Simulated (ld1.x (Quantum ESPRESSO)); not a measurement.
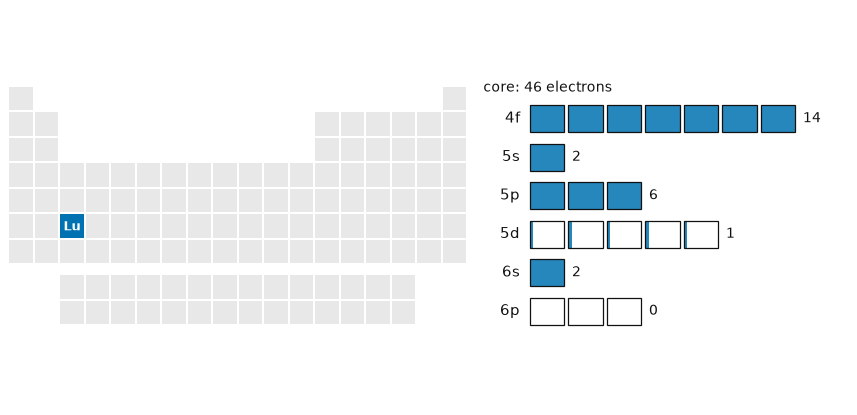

**Figure 1.** Left, the place of lutetium in the periodic table; right, the valence shells of the reference configuration: a box for each of the 2l + 1 orbitals, shaded by the share of the shell that is filled, with the electron count at the right.

## Pseudopotential generation for Lu

Lutetium (Lu, Z = 71), core [Kr] 4d10, reference valence 4f14 5s2 5p6 5d1 6s2 6p0, valence charge 25. Level asked for: ultrasoft potential, PBE, fully relativistic, made with ld1.x (Quantum ESPRESSO) 7.5.

### Input file
```
 &input
   title='Lu', zed=71., rel=2, dft='PBE', iswitch=3,
   config='[Xe] 4f14 5d1 6s2 6p0', rel_dist='average',
   nld=7, rlderiv=3.55, eminld=-6.0, emaxld=5.0, deld=0.02
 /
 &inputp
   pseudotype=3, tm=.true., lloc=-1, rcloc=1.05,
   nlcc=.true.,
   file_pseudopw='Lu.UPF', file_wfcaegen='ae.wfc', file_wfcncgen='nc.wfc', file_beta='beta', file_chi='chi', file_wfcusgen='us.wfc'
 /
8
5S  1  0   2.00   0.00  1.50  1.60  0.0
6S  2  0   2.00   0.00  1.50  1.60  0.0
5P  2  1   6.00   0.00  1.85  2.25  0.0
6P  3  1   0.00   0.00  1.85  2.25  0.0
5D  3  2   1.00   0.00  2.75  3.25  0.0
5D  3  2   0.00   4.95  2.75  3.25  0.0
4F  4  3  14.00   0.00  0.45  0.55  0.0
4F  4  3   0.00   1.40  0.45  0.55  0.0
 &test
   configts(1)='4f14 5s2 5p6 5d1 6s2 6p0'
 /
```

Launched with:
```bash
ld1.x < Lu.in > Lu.out
```

### The program's output
```
     Program LD1 v.7.5
 state nlj           4           3   2.5000000000000000       not converged
 state nlj           4           3   3.5000000000000000       not converged
 state nlj           4           3   2.5000000000000000       not converged
 state nlj           4           3   3.5000000000000000       not converged
 state nlj           5           2   1.5000000000000000       not converged
 state nlj           5           2   2.5000000000000000       not converged
 state nlj           6           1  0.50000000000000000       not converged
 state nlj           6           1   1.5000000000000000       not converged
 classical turning point too close to mesh           5           2          -3
 classical turning point too close to mesh           6           0          -1
     --------------------------- All-electron run ----------------------------

     Lu
     dirac relativistic calculation

     atomic number is 71.00
     dft =PBE   lsd =0 sic =0 latt =0  beta=0.20 tr2=1.0E-14
     Exchange-correlation= PBE
                           (   1   4   3   4   0   0   0)
     mesh =1271 r(mesh) = 100.71756 a.u. xmin = -7.00 dx = 0.01250
     1 Ry =  13.60569312 eV, c = 137.03599908

     n l j   nl                  e(Ry)          e(Ha)          e(eV)
     Spin orbit split results
     1 0 0.5 1S 1( 2.00)     -4642.5084     -2321.2542    -63164.5451
     2 0 0.5 2S 1( 2.00)      -789.7580      -394.8790    -10745.2057
     2 1 0.5 2P 1( 2.00)      -753.7093      -376.8547    -10254.7377
     2 1 1.5 2P 1( 4.00)      -671.5660      -335.7830     -9137.1207
     3 0 0.5 3S 1( 2.00)      -178.9683       -89.4841     -2434.9874
     3 1 0.5 3P 1( 2.00)      -163.0414       -81.5207     -2218.2915
     3 1 1.5 3P 1( 4.00)      -145.5203       -72.7602     -1979.9049
     4 0 0.5 4S 1( 2.00)       -35.6272       -17.8136      -484.7322
     4 1 0.5 4P 1( 2.00)       -29.1448       -14.5724      -396.5355
     4 1 1.5 4P 1( 4.00)       -25.1588       -12.5794      -342.3026
     3 2 1.5 3D 1( 4.00)      -118.5248       -59.2624     -1612.6122
     3 2 2.5 3D 1( 6.00)      -114.7001       -57.3500     -1560.5742
     5 0 0.5 5S 1( 2.00)        -4.4777        -2.2388       -60.9222
     5 1 0.5 5P 1( 2.00)        -2.6890        -1.3445       -36.5858
     5 1 1.5 5P 1( 4.00)        -2.1836        -1.0918       -29.7098
     4 2 1.5 4D 1( 4.00)       -14.5118        -7.2559      -197.4427
     4 2 2.5 4D 1( 6.00)       -13.7842        -6.8921      -187.5431
     4 3 2.5 4F 1( 6.00)        -0.7675        -0.3838       -10.4430
     4 3 3.5 4F 1( 8.00)        -0.6557        -0.3278        -8.9207
     5 2 1.5 5D 1( 0.40)        -0.1432        -0.0716        -1.9477
     5 2 2.5 5D 1( 0.60)        -0.1199        -0.0599        -1.6306
     6 0 0.5 6S 1( 2.00)        -0.3425        -0.1713        -4.6603
     6 1 0.5 6P 1( 0.00)        -0.1163        -0.0581        -1.5822
     6 1 1.5 6P 1( 0.00)        -0.0925        -0.0462        -1.2582
     Averaged results
     1 0     1S 1( 2.00)     -4642.5084     -2321.2542    -63164.5451
     2 0     2S 1( 2.00)      -789.7580      -394.8790    -10745.2057
     2 1     2P 1( 6.00)      -698.9471      -349.4735     -9509.6597
     3 0     3S 1( 2.00)      -178.9683       -89.4841     -2434.9874
     3 1     3P 1( 6.00)      -151.3607       -75.6803     -2059.3671
     4 0     4S 1( 2.00)       -35.6272       -17.8136      -484.7322
     4 1     4P 1( 6.00)       -26.4875       -13.2437      -360.3802
     3 2     3D 1(10.00)      -116.2300       -58.1150     -1581.3894
     5 0     5S 1( 2.00)        -4.4777        -2.2388       -60.9222
     5 1     5P 1( 6.00)        -2.3521        -1.1760       -32.0018
     4 2     4D 1(10.00)       -14.0752        -7.0376      -191.5029
     4 3     4F 1(14.00)        -0.7036        -0.3518        -9.5731
     5 2     5D 1( 1.00)        -0.1292        -0.0646        -1.7575
     6 0     6S 1( 2.00)        -0.3425        -0.1713        -4.6603
     6 1     6P 1( 0.00)        -0.1004        -0.0502        -1.3662

     final scf error:  4.2E-15 reached in  33 iterations

     Etot =  -29162.187544 Ry,  -14581.093772 Ha, -396771.774518 eV

     Ekin =   32514.989011 Ry,   16257.494506 Ha,  442388.962384 eV
     Encl =  -72529.914500 Ry,  -36264.957250 Ha, -986819.758927 eV
     Eh   =   11457.006154 Ry,    5728.503077 Ha,  155880.509843 eV
     Exc  =    -604.268209 Ry,    -302.134105 Ha,   -8221.487817 eV

     normalization and overlap integrals

     s(1S/1S) =  1.000000  <r> =   0.0193  <r2> =    0.0005  r(max) =   0.0121
     s(2S/2S) =  1.000000  <r> =   0.0812  <r2> =    0.0079  r(max) =   0.0698
     s(2P/2P) =  1.000000  <r> =   0.0674  <r2> =    0.0056  r(max) =   0.0523
     s(2P/2P) =  1.000000  <r> =   0.0750  <r2> =    0.0069  r(max) =   0.0586
     s(3S/3S) =  1.000000  <r> =   0.2121  <r2> =    0.0516  r(max) =   0.1969
     s(3P/3P) =  1.000000  <r> =   0.2020  <r2> =    0.0475  r(max) =   0.1849
     s(3P/3P) =  1.000000  <r> =   0.2162  <r2> =    0.0542  r(max) =   0.1969
     s(4S/4S) =  1.000000  <r> =   0.4778  <r2> =    0.2581  r(max) =   0.4492
     s(4P/4P) =  1.000000  <r> =   0.4850  <r2> =    0.2681  r(max) =   0.4492
     s(4P/4P) =  1.000000  <r> =   0.5176  <r2> =    0.3051  r(max) =   0.4782
     s(3D/3D) =  1.000000  <r> =   0.1898  <r2> =    0.0424  r(max) =   0.1553
     s(3D/3D) =  1.000000  <r> =   0.1942  <r2> =    0.0442  r(max) =   0.1592
     s(5S/5S) =  1.000000  <r> =   1.1721  <r2> =    1.5482  r(max) =   1.0380
     s(5P/5P) =  1.000000  <r> =   1.3163  <r2> =    1.9739  r(max) =   1.1329
     s(5P/5P) =  1.000000  <r> =   1.4308  <r2> =    2.3364  r(max) =   1.2212
     s(4D/4D) =  1.000000  <r> =   0.5409  <r2> =    0.3399  r(max) =   0.4782
     s(4D/4D) =  1.000000  <r> =   0.5524  <r2> =    0.3544  r(max) =   0.4842
     s(4F/4F) =  1.000000  <r> =   0.7163  <r2> =    0.6824  r(max) =   0.4664
     s(4F/4F) =  1.000000  <r> =   0.7326  <r2> =    0.7196  r(max) =   0.4723
     s(5D/5D) =  1.000000  <r> =   2.8268  <r2> =   10.2539  r(max) =   1.7992
     s(5D/5D) =  1.000000  <r> =   3.0071  <r2> =   11.6733  r(max) =   1.8679
     s(6S/6S) =  1.000000  <r> =   3.6457  <r2> =   15.1764  r(max) =   3.0797
     s(6P/6P) =  1.000000  <r> =   5.0564  <r2> =   29.7881  r(max) =   4.0545
     s(6P/6P) =  1.000000  <r> =   5.5420  <r2> =   35.8030  r(max) =   4.3702

     ------------------------ End of All-electron run ------------------------

     --------------------- Generating US pseudopotential ---------------------

      Generating local potential from pseudized AE potential:
      Matching radius rcloc =   1.0500

      Local pseudo, rcloc= 1.038 Estimated cut-off energy=    23.04 Ry

      Computing core charge for nlcc:

       r > 0.56 : true rho core
       r < 0.56 : rho core = a sin(br)/r    a= 103.67  b=   4.34

      Integrated core pseudo-charge :  20.82

     Fully relativistic calculation: |psi|^2

     Wfc 5S LC norm =  0.99965458 SC norm =  0.00034542 missing  0.00000000

     Wfc 6S LC norm =  0.99996585 SC norm =  0.00003268 missing  0.00000146

     Wfc 5P LC norm =  0.99972754 SC norm =  0.00027245 missing  0.00000000

     Wfc 5P LC norm =  0.99976811 SC norm =  0.00023186 missing  0.00000002

     Wfc 6P LC norm =  0.99998321 SC norm =  0.00001667 missing  0.00000013

     Wfc 6P LC norm =  0.99998589 SC norm =  0.00001188 missing  0.00000222

     Wfc 5D LC norm =  0.99993352 SC norm =  0.00006646 missing  0.00000002

     Wfc 5D LC norm =  0.99994074 SC norm =  0.00005708 missing  0.00000218

     Wfc 4F LC norm =  0.99922430 SC norm =  0.00077570 missing  0.00000000

     Wfc 4F LC norm =  0.99924531 SC norm =  0.00075468 missing  0.00000001

      Wfc   5S  rcut= 1.510  Using Troullier-Martins method
      Wfc-us  5S rcutus= 1.588  Estimated cut-off energy=    20.82 Ry

      Wfc   6S  rcut= 1.510  Using Troullier-Martins method
      Wfc-us  6S rcutus= 1.588  Estimated cut-off energy=    38.27 Ry

      Wfc   5P  rcut= 1.845  Using Troullier-Martins method
      Wfc-us  5P rcutus= 2.253  Estimated cut-off energy=    17.03 Ry

      Wfc   5P  rcut= 1.845  Using Troullier-Martins method
      Wfc-us  5P rcutus= 2.253  Estimated cut-off energy=    16.75 Ry

      Wfc   6P  rcut= 1.845  Using Troullier-Martins method
      Wfc-us  6P rcutus= 2.253  Estimated cut-off energy=    31.82 Ry

      Wfc   6P  rcut= 1.845  Using Troullier-Martins method
      Wfc-us  6P rcutus= 2.253  Estimated cut-off energy=    30.88 Ry

      Wfc   5D  rcut= 2.752  Using Troullier-Martins method
      Wfc-us  5D rcutus= 3.278  Estimated cut-off energy=    10.70 Ry

      Wfc   5D  rcut= 2.752  Using Troullier-Martins method
      Wfc-us  5D rcutus= 3.278  Estimated cut-off energy=    10.65 Ry

      Wfc   5D  rcut= 2.752  Using Troullier-Martins method
      Wfc-us  5D rcutus= 3.278  Estimated cut-off energy=    17.68 Ry

      Wfc   5D  rcut= 2.752  Using Troullier-Martins method
      Wfc-us  5D rcutus= 3.278  Estimated cut-off energy=    17.42 Ry

      Wfc   4F  rcut= 0.455  Using Troullier-Martins method
      Wfc-us  4F rcutus= 0.556  Estimated cut-off energy=   498.13 Ry

      Wfc   4F  rcut= 0.455  Using Troullier-Martins method
      Wfc-us  4F rcutus= 0.556  Estimated cut-off energy=   497.75 Ry

      Wfc   4F  rcut= 0.455  Using Troullier-Martins method
      Wfc-us  4F rcutus= 0.556  Estimated cut-off energy=   504.21 Ry

      Wfc   4F  rcut= 0.455  Using Troullier-Martins method
      Wfc-us  4F rcutus= 0.556  Estimated cut-off energy=   503.40 Ry

       Warning: n=3, l=2 expected 0 nodes, found 2
       Setting wfc to zero for this iteration
       (This warning will only be printed once per wavefunction)

       Zero norm: self consistency problem; state:  7 (l=  2, j=2.5)

     ------------------- End of pseudopotential generation -------------------

 state nlj           4           3   2.5000000000000000       not converged
 state nlj           4           3   3.5000000000000000       not converged
 state nlj           4           3   2.5000000000000000       not converged
 state nlj           4           3   3.5000000000000000       not converged
 state nlj           5           2   1.5000000000000000       not converged
 state nlj           5           2   2.5000000000000000       not converged
 state nlj           6           1  0.50000000000000000       not converged
 state nlj           6           1   1.5000000000000000       not converged
 classical turning point too close to mesh           5           2          -3
 classical turning point too close to mesh           6           0          -1
     --------------------------- All-electron run ----------------------------

     Lu
     dirac relativistic calculation

     atomic number is 71.00
     dft =PBE   lsd =0 sic =0 latt =0  beta=0.20 tr2=1.0E-14
     Exchange-correlation= PBE
                           (   1   4   3   4   0   0   0)
     mesh =1271 r(mesh) = 100.71756 a.u. xmin = -7.00 dx = 0.01250
     1 Ry =  13.60569312 eV, c = 137.03599908

     n l j   nl                  e(Ry)          e(Ha)          e(eV)
     Spin orbit split results
     1 0 0.5 1S 1( 2.00)     -4642.5084     -2321.2542    -63164.5451
     2 0 0.5 2S 1( 2.00)      -789.7580      -394.8790    -10745.2057
     2 1 0.5 2P 1( 2.00)      -753.7093      -376.8547    -10254.7377
     2 1 1.5 2P 1( 4.00)      -671.5660      -335.7830     -9137.1207
     3 0 0.5 3S 1( 2.00)      -178.9683       -89.4841     -2434.9874
     3 1 0.5 3P 1( 2.00)      -163.0414       -81.5207     -2218.2915
     3 1 1.5 3P 1( 4.00)      -145.5203       -72.7602     -1979.9049
     4 0 0.5 4S 1( 2.00)       -35.6272       -17.8136      -484.7322
     4 1 0.5 4P 1( 2.00)       -29.1448       -14.5724      -396.5355
     4 1 1.5 4P 1( 4.00)       -25.1588       -12.5794      -342.3026
     3 2 1.5 3D 1( 4.00)      -118.5248       -59.2624     -1612.6122
     3 2 2.5 3D 1( 6.00)      -114.7001       -57.3500     -1560.5742
     5 0 0.5 5S 1( 2.00)        -4.4777        -2.2388       -60.9222
     5 1 0.5 5P 1( 2.00)        -2.6890        -1.3445       -36.5858
     5 1 1.5 5P 1( 4.00)        -2.1836        -1.0918       -29.7098
     4 2 1.5 4D 1( 4.00)       -14.5118        -7.2559      -197.4427
     4 2 2.5 4D 1( 6.00)       -13.7842        -6.8921      -187.5431
     4 3 2.5 4F 1( 6.00)        -0.7675        -0.3838       -10.4430
     4 3 3.5 4F 1( 8.00)        -0.6557        -0.3278        -8.9207
     5 2 1.5 5D 1( 0.40)        -0.1432        -0.0716        -1.9477
     5 2 2.5 5D 1( 0.60)        -0.1199        -0.0599        -1.6306
     6 0 0.5 6S 1( 2.00)        -0.3425        -0.1713        -4.6603
     6 1 0.5 6P 1( 0.00)        -0.1163        -0.0581        -1.5822
     6 1 1.5 6P 1( 0.00)        -0.0925        -0.0462        -1.2582
     Averaged results
     1 0     1S 1( 2.00)     -4642.5084     -2321.2542    -63164.5451
     2 0     2S 1( 2.00)      -789.7580      -394.8790    -10745.2057
     2 1     2P 1( 6.00)      -698.9471      -349.4735     -9509.6597
     3 0     3S 1( 2.00)      -178.9683       -89.4841     -2434.9874
     3 1     3P 1( 6.00)      -151.3607       -75.6803     -2059.3671
     4 0     4S 1( 2.00)       -35.6272       -17.8136      -484.7322
     4 1     4P 1( 6.00)       -26.4875       -13.2437      -360.3802
     3 2     3D 1(10.00)      -116.2300       -58.1150     -1581.3894
     5 0     5S 1( 2.00)        -4.4777        -2.2388       -60.9222
     5 1     5P 1( 6.00)        -2.3521        -1.1760       -32.0018
     4 2     4D 1(10.00)       -14.0752        -7.0376      -191.5029
     4 3     4F 1(14.00)        -0.7036        -0.3518        -9.5731
     5 2     5D 1( 1.00)        -0.1292        -0.0646        -1.7575
     6 0     6S 1( 2.00)        -0.3425        -0.1713        -4.6603
     6 1     6P 1( 0.00)        -0.1004        -0.0502        -1.3662

     final scf error:  4.2E-15 reached in  33 iterations

     Etot =  -29162.187544 Ry,  -14581.093772 Ha, -396771.774518 eV

     Ekin =   32514.989011 Ry,   16257.494506 Ha,  442388.962384 eV
     Encl =  -72529.914500 Ry,  -36264.957250 Ha, -986819.758927 eV
     Eh   =   11457.006154 Ry,    5728.503077 Ha,  155880.509843 eV
     Exc  =    -604.268209 Ry,    -302.134105 Ha,   -8221.487817 eV

     normalization and overlap integrals

     s(1S/1S) =  1.000000  <r> =   0.0193  <r2> =    0.0005  r(max) =   0.0121
     s(2S/2S) =  1.000000  <r> =   0.0812  <r2> =    0.0079  r(max) =   0.0698
     s(2P/2P) =  1.000000  <r> =   0.0674  <r2> =    0.0056  r(max) =   0.0523
     s(2P/2P) =  1.000000  <r> =   0.0750  <r2> =    0.0069  r(max) =   0.0586
     s(3S/3S) =  1.000000  <r> =   0.2121  <r2> =    0.0516  r(max) =   0.1969
     s(3P/3P) =  1.000000  <r> =   0.2020  <r2> =    0.0475  r(max) =   0.1849
     s(3P/3P) =  1.000000  <r> =   0.2162  <r2> =    0.0542  r(max) =   0.1969
     s(4S/4S) =  1.000000  <r> =   0.4778  <r2> =    0.2581  r(max) =   0.4492
     s(4P/4P) =  1.000000  <r> =   0.4850  <r2> =    0.2681  r(max) =   0.4492
     s(4P/4P) =  1.000000  <r> =   0.5176  <r2> =    0.3051  r(max) =   0.4782
     s(3D/3D) =  1.000000  <r> =   0.1898  <r2> =    0.0424  r(max) =   0.1553
     s(3D/3D) =  1.000000  <r> =   0.1942  <r2> =    0.0442  r(max) =   0.1592
     s(5S/5S) =  1.000000  <r> =   1.1721  <r2> =    1.5482  r(max) =   1.0380
     s(5P/5P) =  1.000000  <r> =   1.3163  <r2> =    1.9739  r(max) =   1.1329
     s(5P/5P) =  1.000000  <r> =   1.4308  <r2> =    2.3364  r(max) =   1.2212
     s(4D/4D) =  1.000000  <r> =   0.5409  <r2> =    0.3399  r(max) =   0.4782
     s(4D/4D) =  1.000000  <r> =   0.5524  <r2> =    0.3544  r(max) =   0.4842
     s(4F/4F) =  1.000000  <r> =   0.7163  <r2> =    0.6824  r(max) =   0.4664
     s(4F/4F) =  1.000000  <r> =   0.7326  <r2> =    0.7196  r(max) =   0.4723
     s(5D/5D) =  1.000000  <r> =   2.8268  <r2> =   10.2539  r(max) =   1.7992
     s(5D/5D) =  1.000000  <r> =   3.0071  <r2> =   11.6733  r(max) =   1.8679
     s(6S/6S) =  1.000000  <r> =   3.6457  <r2> =   15.1764  r(max) =   3.0797
     s(6P/6P) =  1.000000  <r> =   5.0564  <r2> =   29.7881  r(max) =   4.0545
     s(6P/6P) =  1.000000  <r> =   5.5420  <r2> =   35.8030  r(max) =   4.3702

     ------------------------ End of All-electron run ------------------------

     Computing logarithmic derivative in   3.55583

       Warning: n=2, l=1 expected 0 nodes, found 1
       Setting wfc to zero for this iteration
       (This warning will only be printed once per wavefunction)

       Zero norm: self consistency problem; state:  4 (l=  1, j=0.5)
       Zero norm: self consistency problem; state:  5 (l=  1, j=1.5)

       Warning: n=1, l=0 expected 0 nodes, found 2
       Setting wfc to zero for this iteration
       (This warning will only be printed once per wavefunction)

       Zero norm: self consistency problem; state:  4 (l=  1, j=0.5)
       Zero norm: self consistency problem; state:  5 (l=  1, j=1.5)
       Zero norm: self consistency problem; state:  6 (l=  2, j=1.5)
       Zero norm: self consistency problem; state:  7 (l=  2, j=2.5)

       Warning: n=2, l=0 expected 1 nodes, found 0
       Setting wfc to zero for this iteration
       (This warning will only be printed once per wavefunction)

       Zero norm: self consistency problem; state:  8 (l=  0, j=0.5)

 %%%%%%%%%%%%%%%%%%%%%%%%%%%%%%%%%%%%%%%%%%%%%%%%%%%%%%%%%%%%%%%%%%%%%%%%%%%%%%
     Error in routine chargeps (1):
     negative rho
 %%%%%%%%%%%%%%%%%%%%%%%%%%%%%%%%%%%%%%%%%%%%%%%%%%%%%%%%%%%%%%%%%%%%%%%%%%%%%%

     stopping ...
```

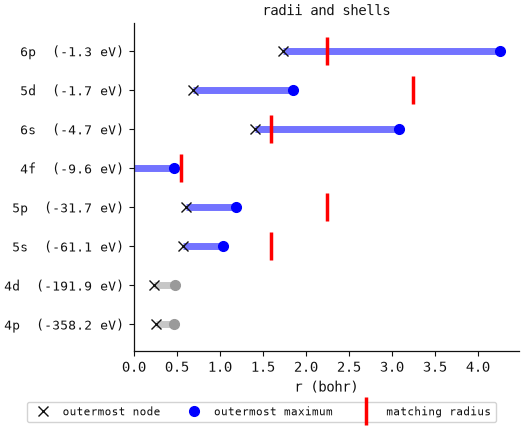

**Figure 2.** Outer shells of the all-electron reference atom: each bar runs from the outermost node (or the nucleus) to the outermost maximum of u(r); the tick is the radius chosen for the pseudo-wave. Shells without a tick have no pseudo-wave of their own. Levels, nodes and maxima are from ld1.x, scalar-relativistic.

- Radii against the shells: 5s: 1.60 bohr, outside the maximum; 5p: 2.25 bohr, outside the maximum; 4f: 0.55 bohr, outside the maximum; 6s: 1.60 bohr, between node and maximum; 5d: 3.25 bohr, outside the maximum; 6p: 2.25 bohr, between node and maximum.

### What the run reported

```
 quantity                      value
  outcome        ended with an error
 hardware  1 CPU thread, shared host
wall time                      1.5 s
```

### What went wrong

The generator stopped with the message “chargeps: negative rho”. In words: the spherical valence density built from the smooth waves and the augmentation charge turned negative at some radius.
